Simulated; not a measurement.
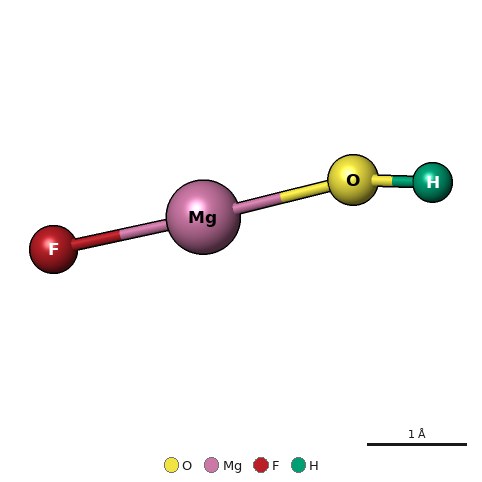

The structure as it stands in the input.

The calculation was set up as follows.

```yaml
crystal:
  periodic: [false, false, false]
  atoms:
    - {symbol: O, position_ang: [-0.021792, 1.049552, -0.217901]}
    - {symbol: Mg, position_ang: [-0.028935, -0.677222, 0.087151]}
    - {symbol: F, position_ang: [-0.080664, -2.405105, 0.364896]}
    - {symbol: H, position_ang: [0.186891, 1.972375, -0.254546]}
basis:
  gaussian: {orbitals: def2-SVP}
magnetization: {spin_polarized: true, initial_magnetization: 0}
hamiltonian: {xc: {name: BLYP}}
md: {timestep: 0.5 fs, n_steps: 30, ensemble: nvt_langevin, temperature: 1000, initial_velocities: maxwell_boltzmann, friction: 0.01, seed: 511}
```

It was started with:

```sh
dft run in.yaml --threads 2 --pin off --events-out ev --progress --plain --max-ram 32768MiB --backend cpu
```

Result (its end):

```
mean field -10221.34057264 eV, -375.6273377710 hartree, gradient 5.2e-5 eV, S^2 0.000000; 1 other end points of the search recorded, 0 dependent functions left out
the calculation of the forces begins
reference -10221.34087155 eV, -375.6273487557 hartree; 15, 15 occupied and 36, 36 virtual orbitals, 528 factors
md step    30: t =    15.00 fs  T =   408.7 K  F+E_penalty+E_count = -10221.34057264 eV  E_kin = 0.211313 eV  (26 SCF iters)
Total energy: -10221.34087155 eV, -375.6273487557 hartree
Atom 0 at    -0.049552     1.045055    -0.257659 Å, force     0.295375     3.023409    -2.332141 eV/Å
Atom 1 at    -0.027638    -0.674295     0.062263 Å, force    -0.010701    -0.447298     0.058664 eV/Å
Atom 2 at    -0.075551    -2.373748     0.468538 Å, force     0.002609    -0.585840     0.147638 eV/Å
Atom 3 at     0.051780     1.761181    -1.003935 Å, force    -0.287283    -1.990271     2.125839 eV/Å
Dipole moment:     0.066972     0.353657    -0.278407 e Å
```

Self-consistency was reached.

The calculation behind this (4 atoms in its input) needed 41 s on 2 threads (processor not recorded). The program was a development build.
